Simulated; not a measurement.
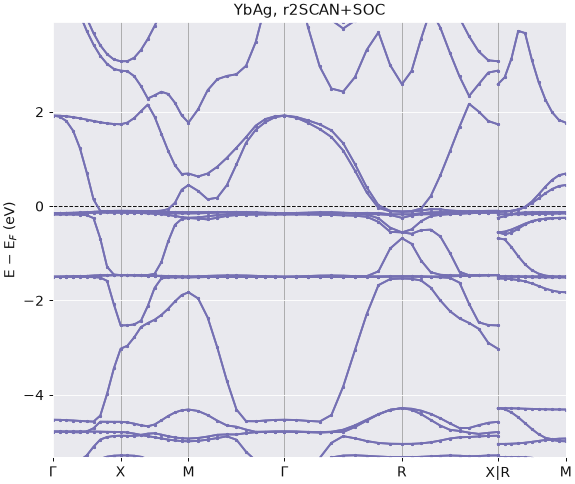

Band structure. Energies are counted from the Fermi level.

**What lattice type does the k path imply?**

A simple cubic lattice: the path Γ–X–M–Γ–R–X|R–M runs through the special points of its Brillouin zone.

Input of the run:

```
crystal:
  lattice:
    - [3.6786991306, 0.0, 0.0]
    - [0.0, 3.6786991306, 0.0]
    - [0.0, 0.0, 3.6786991306]
  atoms:
    - { symbol: Yb, position: [0.0, 0.0, 0.0] }
    - { symbol: Ag, position: [0.5, 0.5, 0.5] }
basis:
  ecutwfc: 500
  ecutrho_ratio: 4
kpoints:
  mp_grid: { grid: [8, 8, 8] }
  band_path:
    path:
      - [[0.0, 0.0, 0.0], [0.0, 0.5, 0.0], [0.5, 0.5, 0.0], [0.0, 0.0, 0.0], [0.5, 0.5, 0.5], [0.0, 0.5, 0.0]]
      - [[0.5, 0.5, 0.5], [0.5, 0.5, 0.0]]
    npoints: 10
hamiltonian:
  xc: r2scan
scf:
  occupations: { method: gaussian, width: 0.05 }
output:
  forces: true
  stress: true
  eigenvalues: true
  populations: true
  hubbard: { sites: [{ species: Yb, l: f }] }
  eigenstates:
    nscf_kmesh: { grid: [14, 14, 14] }
    de_dk: true
    e_range: [-2.5, 2.5]
  write_density: true
  write_potential: true
  elf: true
  volumetric_format: npy
magnetization:
  noncollinear: true
  spin_orbit: true
```

Run as:
```bash
dft run input.yaml --threads 4 --pin off --max-ram 9216MiB --backend cpu --events-out ev --progress --plain --runs-dir out
```

**Is there a gap at the Fermi level?**

A metal: 4 spinor bands cross the Fermi level along this path (the two partners of a degenerate pair count as two).

**Are there flat bands near the Fermi level?**

6 bands within 1.5 eV of the Fermi level are narrower than 0.3 eV along the path; they lie between −1.5 and −0.1 eV and signal localised states.

**Which levels at Γ lie nearest to the Fermi level?**

At Γ the nearest levels lie 0.15 eV below and 1.92 eV above the Fermi level.

**On which lines of the path do bands cross the Fermi level?**

Bands cross the Fermi level on Γ–X, X–M, Γ–R, R–X and R–M, and not on M–Γ.

Time and hardware: the r2SCAN single point with spin-orbit coupling behind this (2 atoms in its input) took 42 s of wall time on 4 threads of AMD EPYC 7R43 (Zen 3), with a peak memory of 0.99 GiB. The host was shared, and the program was a development build.
